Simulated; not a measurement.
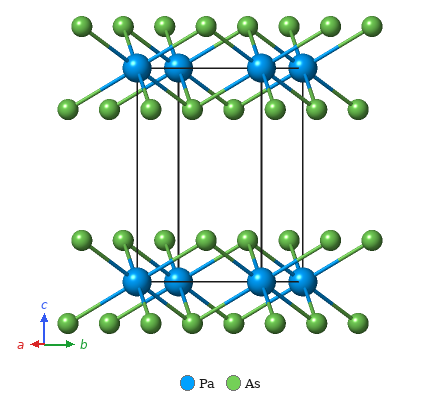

The structure, seen along [310]; the drawing may span several cells.

Given this structure, the end point of a relaxation at fixed volume with DFT PBEsol, scalar-relativistic, plane waves, PAW; the starting structure was generated, so it need not be a known form of this composition, written in its standard cell:

```cif
data_structure
_symmetry_space_group_name_H-M 'P 1'
_symmetry_Int_Tables_number 1
_cell_length_a 4.2039
_cell_length_b 4.2039
_cell_length_c 7.0994
_cell_angle_alpha 90.000
_cell_angle_beta 90.000
_cell_angle_gamma 120.000
_cell_volume 108.66
loop_
_atom_site_label
_atom_site_type_symbol
_atom_site_fract_x
_atom_site_fract_y
_atom_site_fract_z
_atom_site_occupancy
Pa1 Pa 0.00000 0.00000 0.00000 1
As1 As 0.33333 0.66667 0.19406 1
As2 As 0.66667 0.33333 0.80594 1
```

What does the kinematic electron diffraction pattern along [310] look like at 200 kV (B = 0.8 Å²)?

Answer. The spots form a rectangular net whose two shortest vectors correspond to d = 7.10 Å and 1.38 Å, 90.0° apart. They are 0 0 1 and 1 -3 0 (weak). The pattern has symmetry 2. Reflections such as 1 -3 1, 1 -3 -4, 1 -3 6 are allowed by the space group alone, but for these atoms absent or too weak to see.

Strongest reflections with d > 0.80 Å, one of each family (|F|² from tabulated Gaussian fits of the electron scattering factors, times a small damping for the curvature of the Ewald sphere):

```tsv
hkl	d (Å)	I (strongest = 100)
0 0 1	7.099	100
0 0 5	1.420	18
1 -3 -2	1.283	13
0 0 4	1.775	11
1 -3 -1	1.351	11
1 -3 3	1.190	10
```

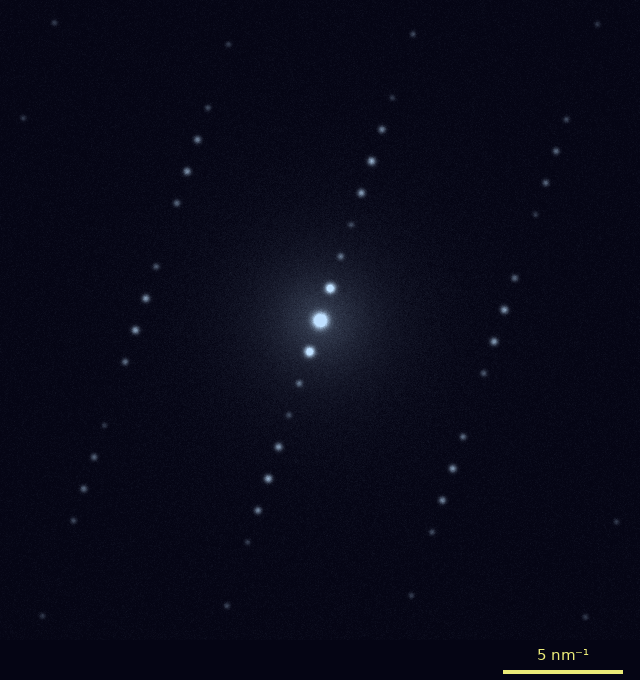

Calculated pattern, seen from the source side with [310] pointing towards the source.

The PBEsol fixed-volume relaxation behind this (3 atoms in its input) took 28 s (wall time) on 4 threads (processor not recorded). The program was a development build.
